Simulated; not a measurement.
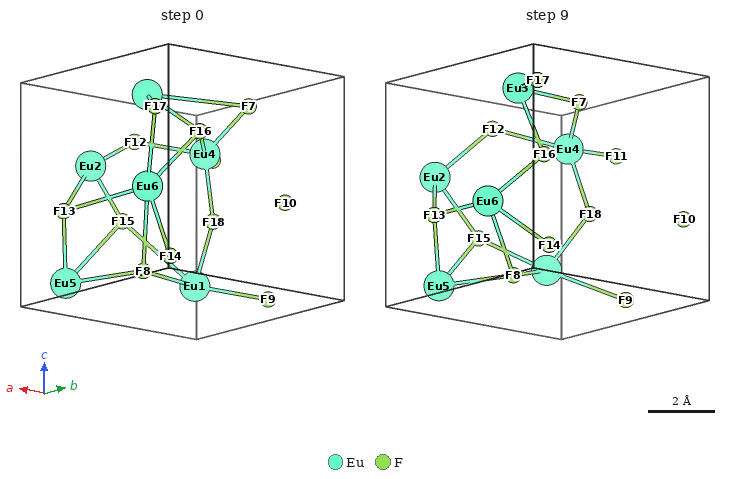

The structure of an amorphous cell of composition EuF$_{2}$ (coarse preliminary run) before (left) and after (right) a relaxation, at one scale.

The picture is a ball-and-stick view of the cell of the calculation, seen from a free direction.

The calculation used an electronic-structure code, DFT PBEsol, scalar-relativistic, plane waves, PAW. Set-up: plane-wave cutoff 420 eV; k-point mesh 1 × 1 × 1; occupations gaussian; smearing width 0.1 eV; collinear spin; atoms relaxed in a fixed cell; force threshold 0.3 eV/Å; at most 10 steps.

Question: Summarise the run.

Answer: The relaxation stopped without meeting its thresholds, so the last structure isn't shown to be converged. It used up its limit of 10 steps. Over 9 geometry steps the energy falls by 13.123 eV per cell of the calculation. The largest force component goes from 2.9 to 0.49 eV/Å. The largest move is that of F11, 1.25 Å roughly along [−3 1 1]. By element the largest moves are F 1.25 Å, Eu 1.03 Å. The cell doesn't change. Near-neighbour distances that change, for instance: Eu2–F10 4.278 → 2.871 Å, Eu6–F18 3.748 → 2.444 Å, Eu6–F17 2.937 → 4.061 Å, Eu2–Eu3 3.338 → 4.361 Å. New bonds form, among them: Eu2–F10 (4.28 → 2.87 Å), Eu3–F11 (3.54 → 2.65 Å), Eu5–F10 (3.93 → 3.06 Å), Eu5–F12 (3.53 → 2.67 Å). Bonds break, among them: Eu1–F11 (3.07 → 4.02 Å), Eu6–F17 (2.94 → 4.06 Å). Bond angles that change, for instance: F11–Eu4–F12 57.6° → 121.3°, F11–Eu2–F12 138.8° → 80.0°, F10–Eu6–F13 101.9° → 154.9°. Cost: 47 s on 8 threads of Arm Neoverse V2 (shared host), peak memory 0.62 GiB.

Limits of the set-up: the periodic images lie only 7.0 Å apart, so the values are limited by the cell's size; 4f states are treated without a Hubbard U.
